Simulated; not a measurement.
```xyz
6
charge 1, multiplicity 1
F    -0.7976   -2.3519    0.8486
Si   -0.5102   -0.8269    0.8764
C     0.1800   -0.0571   -0.4856
Si    0.7228    1.2992   -1.1789
H    -0.9006   -0.2302    2.1564
H     1.3057    2.1668   -2.2170
```

Work out the structure from the coordinates.

Formula CH₂FSi₂⁺. This geometry has Cs symmetry. All atoms lie on one plane. Coordination: 1 Si trigonal planar; 1 C bent; 1 Si bent.

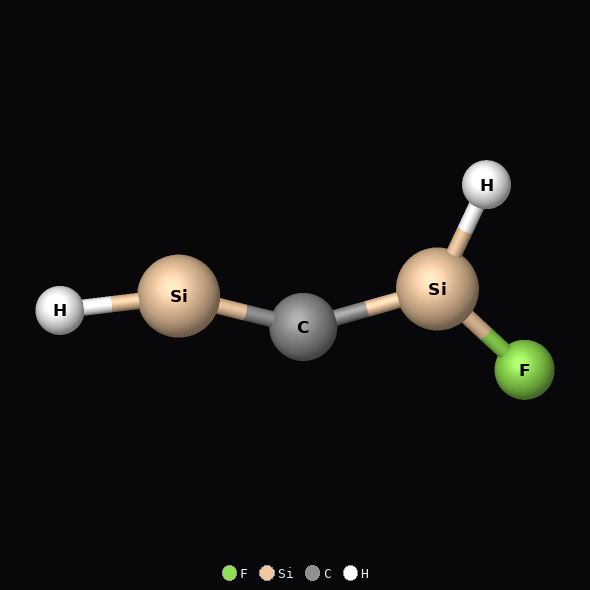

Simulated data, not a measurement (program: the program).

Timing: a run of the r2SCAN-D4/def2-TZVPP calculation behind this (6 atoms in its input) took 3.1 s (wall time) on 2 threads of Intel Xeon Platinum 8259CL. The host was shared, and the program was a development build.
